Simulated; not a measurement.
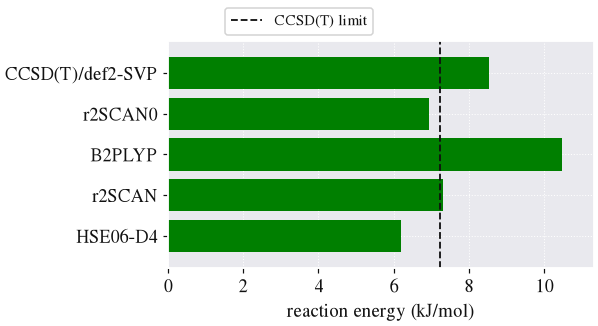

Electronic reaction energy of GePH₅S ([PH2][GeH2][SH]) + C₂H₈Si (CC[SiH3]) → C₂H₉PSi (CC[SiH2]P) + GeH₄S ([SH][GeH3]) (SMILES in brackets) at several levels (functionals in def2-TZVPP unless a basis is named), isolated molecules at PBE0-D4 triple-zeta geometries, minima by their frequencies, no zero-point or thermal terms. The line is frozen-core CCSD(T) at the basis limit (MP2 extrapolated from triple and quadruple zeta, plus CCSD(T) less MP2 in a smaller set). B2PLYP holds a correlation term that converges slowly with the basis, so part of the distance to the limit is basis error. No dispersion term is added to r2SCAN0, B2PLYP and r2SCAN. The distance of CCSD(T)/def2-SVP to the limit includes basis error.

> What range do the values span, the line included?

From 6.2 kJ/mol (HSE06-D4) to 10.5 kJ/mol (B2PLYP).

> Which level comes closest to the line (CCSD(T) limit), and which misses most?

Closest r2SCAN (7.3 kJ/mol), against 7.2 kJ/mol; farthest B2PLYP (10.5 kJ/mol).

Caveats: no scalar relativity up to krypton; outer-core shells are correlated without core-valence functions, which makes the correlated values less sure; one conformer of each flexible molecule.
